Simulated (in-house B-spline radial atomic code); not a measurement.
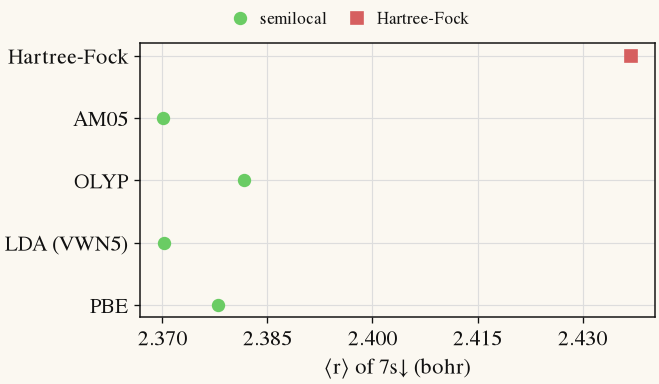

The Lv³⁺ ion; electrons: [Rn] 5f14 6d10 7s2 7p1 (high spin). All runs are non-relativistic, spin-polarised and spherical, computed with an in-house B-spline radial code. Hartree-Fock is the average over the configuration. The plot shows the mean radius (bohr) of the 7s down orbital by 5 methods.

**Rank the methods.**

The most compact is AM05 (2.370) and the most diffuse Hartree-Fock (2.437), a spread of 2.8 %. In order (bohr): AM05 (2.370), LDA (VWN5) (2.370), PBE (2.378), OLYP (2.382), Hartree-Fock (2.437).

Cost: 5 timed runs behind this took 0.34 to 0.63 s of wall time each (median 0.35 s), on one thread (processor not recorded).
